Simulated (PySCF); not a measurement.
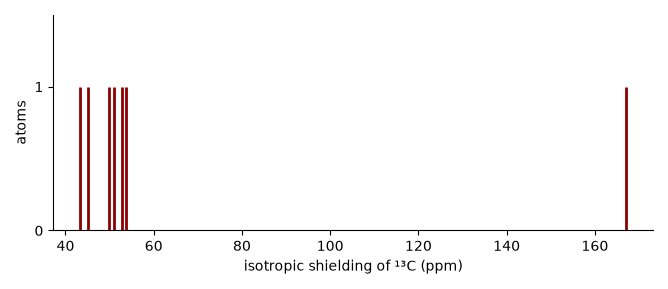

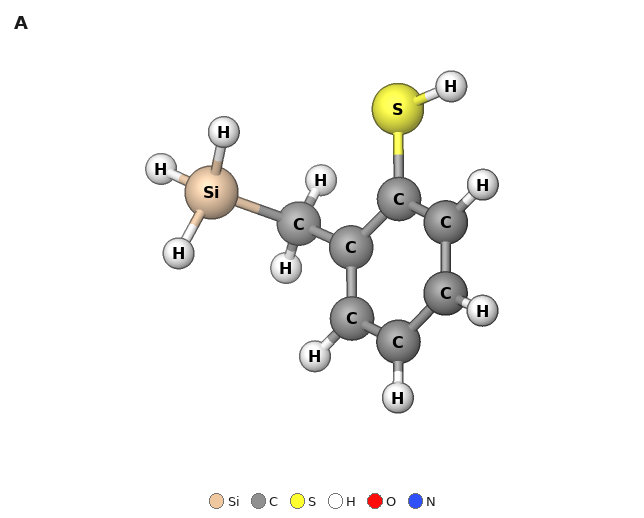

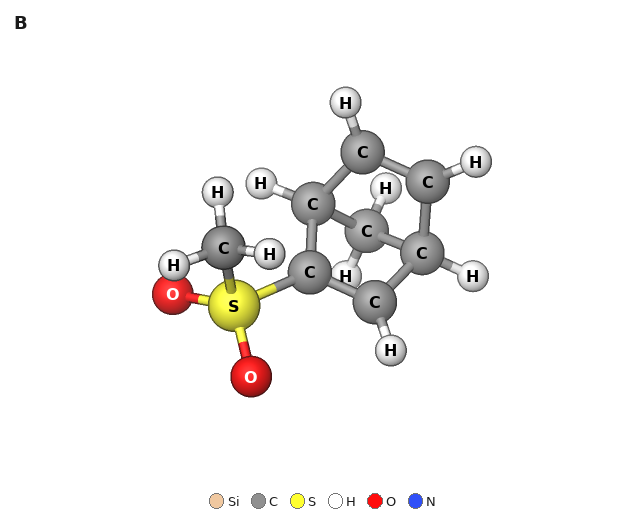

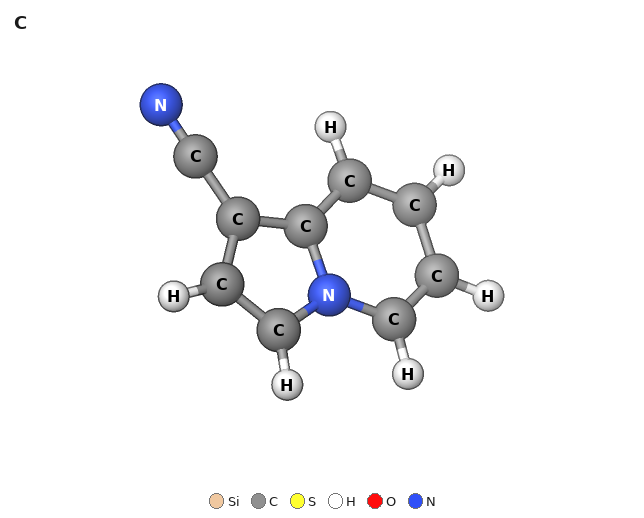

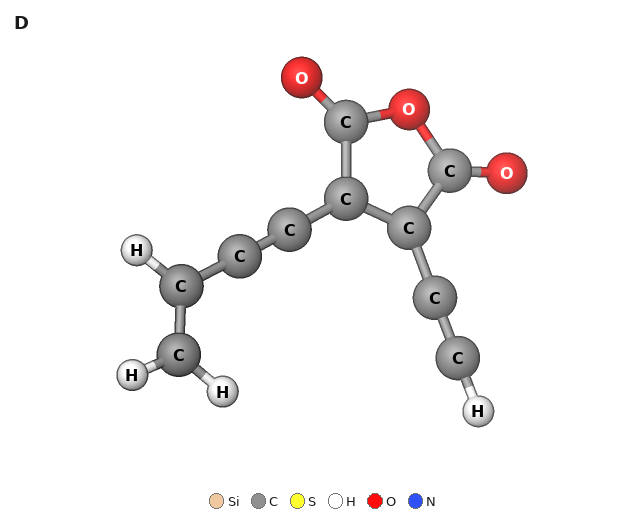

The sticks are computed shieldings of one of the molecules, for one fixed geometry (PBE0-D3(BJ)/def2-SVP) without averaging over rotations. Low shielding means a high chemical shift. Method: GIAO PBE0/pcSseg-1 NMR shielding, non-relativistic, IEF-PCM acetone (PySCF 2.14.0).

Match the spectrum to a structure.

Answer. A, `[SiH3]Cc1ccccc1S`. Its 7 C atoms give lines at 43.4, 45.1, 49.9, 50.9, 52.9, 53.6, 167.0 ppm.

Time and hardware: 4 timed runs behind this (PBE0/pcSseg-1 NMR shielding; inputs of 17 to 21 atoms) took 40 to 60 s of wall time each, on one thread of Arm Neoverse V1. The hosts were shared with other jobs.
